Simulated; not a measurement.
# Layer-resolved density of states of CO/Mg(0001)

The density of states of CO/Mg(0001), projected onto the atoms of each layer (PBEsol, 6 × 6 k-points in the plane). Symbols along the top name the layers, the dashed line is the Fermi level. The brightest or darkest 1 % of values share one colour.

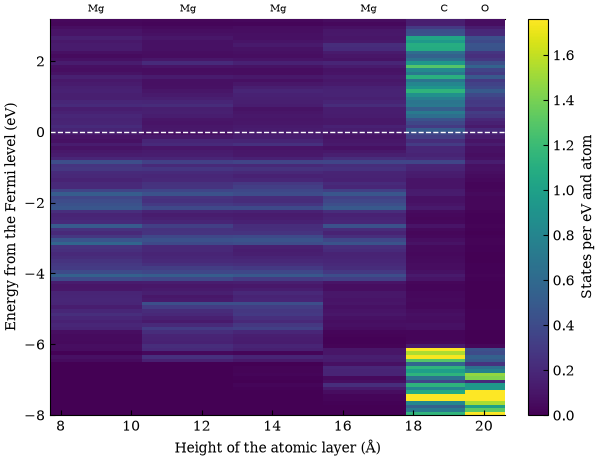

Within 1 eV of the Fermi level the C layer at 18.9 Å has the most states, 0.41 per eV and atom, and the Mg layer at 14.2 Å the fewest, 0.15. There is one CO to 17.8 Å² of surface. CO sits on the upper face alone, on top of metal atoms; whether it would rather sit elsewhere isn't told here. The lower face is bare. Only some of the empty bands were computed, so the map stops below the last of them and may lack states near its top.

Measured cost: 4.1 min on 4 threads of Intel Xeon Platinum 8259CL at 2.50GHz (Skylake/Cascade Lake), shared host (relaxation of atoms and DOS, PBEsol, Mg8CO, 20 atoms, k-mesh 6×6×1, cutoff 420 eV).
